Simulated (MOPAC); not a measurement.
## Run report: SiH2SClO2 (charge +1), geometry relaxation (part 4 of 4)

Continued. System: SiH2SClO2, charge +1. Method: PM6-DH+, closed shell, dispersion DH+ (MOPAC 23.2.5). The run did not end well. The starting geometry was optimised with PM6-DH+.

Geometry of the input (Å):
```
O  -0.9011  0.6037  0.7842
Si 0.0269  0.0586  -0.3231
O  0.9324  -1.1441  0.0203
S  -1.2802  -0.6955  -1.7382
Cl 1.2009  1.5553  -0.9287
H  -1.3845  0.8805  1.4919
H  1.4501  -1.8213  0.3111
```

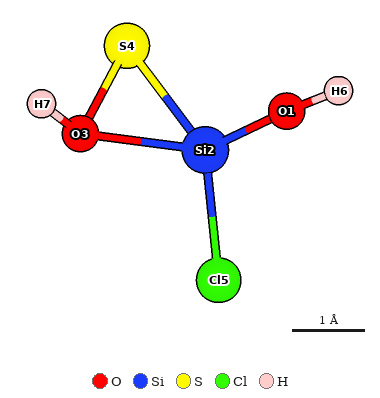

Fig. 1: The geometry at step 265 of the log (ball-and-stick view, seen at a tilt; atoms are numbered from 1 in the order of the input).

**Trajectory as extended XYZ, continued**
```
7
Properties=species:S:1:pos:R:3:forces:R:3 step=231 energy=0.95329
O    -0.9207    0.7753    0.9109    0.0148  -0.0212  -0.0010
Si   -0.0618    0.3521   -0.2793    0.0061   0.0146  -0.0253
O     0.6857   -1.2553   -0.5492    0.0073   0.0048  -0.0015
S    -0.9510   -1.0804   -1.5233    0.0303   0.0031  -0.0349
Cl    1.2693    1.6316   -0.8387   -0.0108   0.0315  -0.0292
H    -1.4257    1.0872    1.6283    0.0236  -0.0434   0.0261
H     0.7588   -2.0995   -0.0378   -0.0713   0.0106   0.0658
7
Properties=species:S:1:pos:R:3:forces:R:3 step=234 energy=0.95363
O    -0.9236    0.7711    0.9075    0.0143  -0.0210   0.0063
Si   -0.0593    0.3546   -0.2811   -0.0110   0.0169  -0.0148
O     0.6863   -1.2529   -0.5503    0.0054   0.0016  -0.0033
S    -0.9559   -1.0799   -1.5175    0.0488  -0.0027  -0.0442
Cl    1.2744    1.6321   -0.8393   -0.0216   0.0310  -0.0237
H    -1.4373    1.0709    1.6246    0.0395  -0.0326   0.0175
H     0.7634   -2.0945   -0.0355   -0.0754   0.0068   0.0621
7
Properties=species:S:1:pos:R:3:forces:R:3 step=237 energy=0.95319
O    -0.9214    0.7739    0.9100    0.0160  -0.0215   0.0014
Si   -0.0610    0.3530   -0.2798    0.0007   0.0127  -0.0255
O     0.6854   -1.2548   -0.5490    0.0107   0.0040  -0.0011
S    -0.9522   -1.0802   -1.5219    0.0337   0.0024  -0.0370
Cl    1.2706    1.6319   -0.8391   -0.0134   0.0314  -0.0272
H    -1.4283    1.0820    1.6277    0.0259  -0.0392   0.0249
H     0.7599   -2.0982   -0.0367   -0.0735   0.0101   0.0644
7
Properties=species:S:1:pos:R:3:forces:R:3 step=240 energy=0.95300
O    -0.9220    0.7717    0.9092    0.0189  -0.0179  -0.0030
Si   -0.0596    0.3549   -0.2808   -0.0128  -0.0172  -0.0232
O     0.6839   -1.2555   -0.5494    0.0288   0.0254   0.0040
S    -0.9531   -1.0804   -1.5200    0.0271   0.0062  -0.0416
Cl    1.2723    1.6332   -0.8395   -0.0123   0.0344  -0.0272
H    -1.4321    1.0759    1.6262    0.0306  -0.0336   0.0270
H     0.7597   -2.0968   -0.0343   -0.0802   0.0028   0.0638
7
Properties=species:S:1:pos:R:3:forces:R:3 step=243 energy=0.95281
O    -0.9217    0.7728    0.9098    0.0154  -0.0214   0.0003
Si   -0.0609    0.3538   -0.2804    0.0017   0.0128  -0.0282
O     0.6857   -1.2544   -0.5499    0.0096   0.0036   0.0036
S    -0.9528   -1.0803   -1.5210    0.0362   0.0027  -0.0382
Cl    1.2717    1.6320   -0.8392   -0.0162   0.0313  -0.0258
H    -1.4301    1.0787    1.6272    0.0264  -0.0372   0.0271
H     0.7585   -2.0959   -0.0333   -0.0732   0.0082   0.0612
7
Properties=species:S:1:pos:R:3:forces:R:3 step=245 energy=0.95282
O    -0.9219    0.7733    0.9095    0.0258  -0.0229  -0.0006
Si   -0.0604    0.3534   -0.2798   -0.0010   0.0036  -0.0451
O     0.6851   -1.2557   -0.5505    0.0225   0.0073   0.0136
S    -0.9525   -1.0807   -1.5214    0.0325   0.0098  -0.0322
Cl    1.2711    1.6330   -0.8389   -0.0205   0.0235  -0.0242
H    -1.4277    1.0811    1.6273    0.0181  -0.0331   0.0341
H     0.7579   -2.0971   -0.0332   -0.0773   0.0118   0.0544
7
Properties=species:S:1:pos:R:3:forces:R:3 step=248 energy=0.95281
O    -0.9189    0.7765    0.9126    0.0168  -0.0198  -0.0019
Si   -0.0628    0.3510   -0.2791    0.0080   0.0165  -0.0265
O     0.6851   -1.2568   -0.5478    0.0073   0.0045   0.0002
S    -0.9487   -1.0805   -1.5266    0.0255   0.0054  -0.0281
Cl    1.2667    1.6320   -0.8386   -0.0067   0.0295  -0.0320
H    -1.4186    1.0940    1.6313    0.0191  -0.0493   0.0242
H     0.7545   -2.1013   -0.0357   -0.0699   0.0131   0.0642
7
Properties=species:S:1:pos:R:3:forces:R:3 step=251 energy=0.95318
O    -0.9240    0.7723    0.9064    0.0423  -0.0135   0.0335
Si   -0.0562    0.3542   -0.2797   -0.0752  -0.0438  -0.0434
O     0.6829   -1.2586   -0.5513    0.0484   0.0319   0.0270
S    -0.9538   -1.0812   -1.5199    0.0350   0.0273  -0.0250
Cl    1.2710    1.6357   -0.8383    0.0066   0.0398  -0.0343
H    -1.4263    1.0803    1.6293    0.0298  -0.0461  -0.0085
H     0.7589   -2.0978   -0.0317   -0.0869   0.0044   0.0508
7
Properties=species:S:1:pos:R:3:forces:R:3 step=254 energy=0.95264
O    -0.9195    0.7753    0.9119    0.0152  -0.0206  -0.0018
Si   -0.0623    0.3519   -0.2797    0.0069   0.0161  -0.0259
O     0.6850   -1.2561   -0.5482    0.0079   0.0043   0.0006
S    -0.9498   -1.0805   -1.5252    0.0287   0.0049  -0.0308
Cl    1.2681    1.6321   -0.8388   -0.0088   0.0304  -0.0305
H    -1.4217    1.0891    1.6304    0.0210  -0.0464   0.0247
H     0.7554   -2.0996   -0.0345   -0.0708   0.0114   0.0638
7
Properties=species:S:1:pos:R:3:forces:R:3 step=257 energy=0.95286
O    -0.9220    0.7724    0.9121    0.0154  -0.0198  -0.0082
Si   -0.0604    0.3535   -0.2777   -0.0104   0.0005  -0.0409
O     0.6853   -1.2543   -0.5481    0.0158   0.0198  -0.0034
S    -0.9509   -1.0779   -1.5231    0.0312   0.0022  -0.0291
Cl    1.2705    1.6301   -0.8423   -0.0096   0.0436  -0.0195
H    -1.4334    1.0783    1.6272    0.0316  -0.0336   0.0324
H     0.7583   -2.0956   -0.0338   -0.0740  -0.0127   0.0687
7
Properties=species:S:1:pos:R:3:forces:R:3 step=260 energy=0.95254
O    -0.9220    0.7726    0.9113    0.0120  -0.0227  -0.0038
Si   -0.0618    0.3536   -0.2795    0.0088   0.0278  -0.0273
O     0.6873   -1.2534   -0.5505   -0.0020  -0.0022   0.0051
S    -0.9520   -1.0790   -1.5216    0.0375  -0.0054  -0.0384
Cl    1.2715    1.6301   -0.8406   -0.0176   0.0361  -0.0220
H    -1.4323    1.0780    1.6278    0.0309  -0.0375   0.0269
H     0.7566   -2.0937   -0.0308   -0.0695   0.0040   0.0596
7
Properties=species:S:1:pos:R:3:forces:R:3 step=262 energy=0.95250
O    -0.9200    0.7744    0.9121    0.0145  -0.0205  -0.0053
Si   -0.0619    0.3524   -0.2793    0.0068   0.0166  -0.0273
O     0.6852   -1.2558   -0.5483    0.0058   0.0033   0.0010
S    -0.9500   -1.0798   -1.5245    0.0300   0.0037  -0.0332
Cl    1.2688    1.6317   -0.8398   -0.0098   0.0320  -0.0273
H    -1.4251    1.0859    1.6294    0.0223  -0.0452   0.0273
H     0.7550   -2.0986   -0.0336   -0.0695   0.0100   0.0648
7
Properties=species:S:1:pos:R:3:forces:R:3 step=265 energy=0.95164
O    -0.9196    0.7729    0.9133    0.0273  -0.0243  -0.0254
Si   -0.0614    0.3527   -0.2790    0.0065   0.0094  -0.0267
O     0.6843   -1.2574   -0.5469    0.0155   0.0355  -0.0026
S    -0.9484   -1.0780   -1.5256    0.0159  -0.0061  -0.0382
Cl    1.2679    1.6321   -0.8416   -0.0077   0.0356  -0.0243
H    -1.4247    1.0836    1.6295    0.0136  -0.0353   0.0460
H     0.7503   -2.0974   -0.0290   -0.0711  -0.0148   0.0712
7
Properties=species:S:1:pos:R:3:forces:R:3 step=268 energy=0.95159
O    -0.9204    0.7713    0.9118    0.0123  -0.0194  -0.0045
Si   -0.0609    0.3538   -0.2800    0.0000   0.0158  -0.0277
O     0.6852   -1.2551   -0.5477    0.0046  -0.0025   0.0032
S    -0.9509   -1.0786   -1.5234    0.0358   0.0010  -0.0353
Cl    1.2703    1.6320   -0.8415   -0.0139   0.0341  -0.0225
H    -1.4297    1.0769    1.6289    0.0302  -0.0378   0.0270
H     0.7515   -2.0956   -0.0277   -0.0689   0.0088   0.0599
7
Properties=species:S:1:pos:R:3:forces:R:3 step=271 energy=0.95151
O    -0.9196    0.7723    0.9121    0.0132  -0.0188  -0.0028
Si   -0.0612    0.3531   -0.2798    0.0026   0.0173  -0.0295
O     0.6848   -1.2559   -0.5467    0.0062  -0.0016   0.0014
S    -0.9499   -1.0787   -1.5246    0.0310   0.0007  -0.0335
Cl    1.2691    1.6324   -0.8412   -0.0129   0.0316  -0.0231
H    -1.4263    1.0801    1.6300    0.0273  -0.0397   0.0276
H     0.7502   -2.0976   -0.0289   -0.0674   0.0105   0.0598
7
Properties=species:S:1:pos:R:3:forces:R:3 step=274 energy=0.95152
O    -0.9217    0.7700    0.9112    0.0165  -0.0133  -0.0061
Si   -0.0603    0.3552   -0.2806   -0.0026  -0.0089  -0.0303
O     0.6856   -1.2563   -0.5510    0.0136   0.0320   0.0154
S    -0.9520   -1.0792   -1.5210    0.0324   0.0008  -0.0362
Cl    1.2720    1.6329   -0.8410   -0.0198   0.0310  -0.0213
H    -1.4327    1.0752    1.6276    0.0363  -0.0380   0.0242
H     0.7509   -2.0926   -0.0238   -0.0764  -0.0036   0.0543
7
Properties=species:S:1:pos:R:3:forces:R:3 step=276 energy=0.95136
O    -0.9185    0.7731    0.9130    0.0123  -0.0192  -0.0039
Si   -0.0607    0.3519   -0.2788    0.0020   0.0178  -0.0290
O     0.6841   -1.2577   -0.5454    0.0053   0.0004  -0.0004
S    -0.9483   -1.0779   -1.5267    0.0294   0.0015  -0.0298
Cl    1.2669    1.6331   -0.8418   -0.0086   0.0299  -0.0241
H    -1.4238    1.0845    1.6305    0.0262  -0.0436   0.0256
H     0.7475   -2.1006   -0.0291   -0.0666   0.0133   0.0617
7
Properties=species:S:1:pos:R:3:forces:R:3 step=279 energy=0.95104
O    -0.9191    0.7712    0.9129    0.0123  -0.0179  -0.0070
Si   -0.0608    0.3534   -0.2798    0.0018   0.0148  -0.0285
O     0.6843   -1.2566   -0.5461    0.0055   0.0029   0.0028
S    -0.9494   -1.0779   -1.5251    0.0319   0.0004  -0.0337
Cl    1.2689    1.6328   -0.8422   -0.0117   0.0317  -0.0220
H    -1.4277    1.0784    1.6298    0.0283  -0.0411   0.0282
H     0.7479   -2.0971   -0.0258   -0.0681   0.0091   0.0603
7
Properties=species:S:1:pos:R:3:forces:R:3 step=282 energy=0.95025
O    -0.9210    0.7691    0.9121    0.0253  -0.0209  -0.0045
Si   -0.0611    0.3550   -0.2811   -0.0056   0.0275  -0.0323
O     0.6856   -1.2551   -0.5481    0.0008  -0.0103   0.0081
S    -0.9504   -1.0785   -1.5232    0.0343   0.0058  -0.0410
Cl    1.2712    1.6325   -0.8423   -0.0192   0.0288  -0.0181
H    -1.4275    1.0727    1.6317    0.0252  -0.0348   0.0260
H     0.7438   -2.0924   -0.0205   -0.0609   0.0038   0.0618
7
Properties=species:S:1:pos:R:3:forces:R:3 step=285 energy=0.95018
O    -0.9179    0.7710    0.9125    0.0153  -0.0192  -0.0028
Si   -0.0588    0.3528   -0.2795    0.0006   0.0038  -0.0213
O     0.6827   -1.2607   -0.5435    0.0045   0.0067   0.0011
S    -0.9475   -1.0767   -1.5263    0.0257  -0.0018  -0.0377
Cl    1.2665    1.6360   -0.8432   -0.0091   0.0235  -0.0218
H    -1.4244    1.0788    1.6308    0.0275  -0.0401   0.0231
H     0.7391   -2.1036   -0.0246   -0.0646   0.0271   0.0594
7
Properties=species:S:1:pos:R:3:forces:R:3 step=288 energy=0.95006
O    -0.9176    0.7712    0.9131    0.0121  -0.0209  -0.0023
Si   -0.0585    0.3524   -0.2786   -0.0013   0.0104  -0.0290
O     0.6828   -1.2607   -0.5432    0.0028   0.0017   0.0009
S    -0.9469   -1.0761   -1.5271    0.0257   0.0025  -0.0361
Cl    1.2659    1.6358   -0.8440   -0.0087   0.0240  -0.0198
H    -1.4253    1.0788    1.6307    0.0292  -0.0396   0.0239
H     0.7375   -2.1035   -0.0243   -0.0599   0.0219   0.0624
7
Properties=species:S:1:pos:R:3:forces:R:3 step=291 energy=0.95002
O    -0.9215    0.7687    0.9125    0.0317  -0.0160  -0.0109
Si   -0.0607    0.3554   -0.2802   -0.0056   0.0087  -0.0374
O     0.6860   -1.2558   -0.5490    0.0055  -0.0163   0.0204
S    -0.9496   -1.0783   -1.5229    0.0272   0.0091  -0.0406
Cl    1.2709    1.6328   -0.8430   -0.0221   0.0310  -0.0170
H    -1.4281    1.0734    1.6310    0.0199  -0.0327   0.0341
H     0.7393   -2.0939   -0.0200   -0.0566   0.0162   0.0515
7
Properties=species:S:1:pos:R:3:forces:R:3 step=293 energy=0.94994
O    -0.9194    0.7687    0.9125    0.0106  -0.0179  -0.0045
Si   -0.0612    0.3555   -0.2820    0.0024   0.0120  -0.0217
O     0.6846   -1.2556   -0.5469    0.0032   0.0036   0.0041
S    -0.9502   -1.0786   -1.5236    0.0314   0.0017  -0.0404
Cl    1.2710    1.6332   -0.8423   -0.0184   0.0321  -0.0212
H    -1.4288    1.0703    1.6313    0.0339  -0.0347   0.0241
H     0.7427   -2.0926   -0.0192   -0.0631   0.0032   0.0596
7
Properties=species:S:1:pos:R:3:forces:R:3 step=296 energy=0.94968
O    -0.9199    0.7685    0.9128    0.0165  -0.0164  -0.0054
Si   -0.0608    0.3554   -0.2811    0.0008   0.0071  -0.0264
O     0.6852   -1.2565   -0.5475    0.0000   0.0041   0.0103
S    -0.9494   -1.0779   -1.5236    0.0291   0.0016  -0.0414
Cl    1.2705    1.6333   -0.8430   -0.0177   0.0325  -0.0197
H    -1.4287    1.0714    1.6315    0.0310  -0.0349   0.0254
H     0.7392   -2.0934   -0.0181   -0.0597   0.0060   0.0572
7
Properties=species:S:1:pos:R:3:forces:R:3 step=299 energy=0.94959
O    -0.9174    0.7701    0.9129    0.0152  -0.0156   0.0090
Si   -0.0558    0.3518   -0.2771   -0.0244   0.0077  -0.0491
O     0.6811   -1.2638   -0.5427    0.0191  -0.0005   0.0180
S    -0.9461   -1.0748   -1.5280    0.0215   0.0094  -0.0322
Cl    1.2643    1.6379   -0.8453   -0.0016   0.0199  -0.0156
H    -1.4255    1.0797    1.6301    0.0326  -0.0471   0.0157
H     0.7334   -2.1049   -0.0197   -0.0624   0.0262   0.0542
```

**What the run reported**

```tsv
quantity	value
outcome	not converged
basis functions	37
hardware	1 thread of AMD EPYC (Zen 5), 128 GiB of memory available, shared host
wall time	1.6 s
peak memory	0.088 GiB
```

**What went wrong**

The run did not converge. Its last values aren't those of a finished run. Notes on the run: EXCESS NUMBER OF OPTIMIZATION CYCLES.
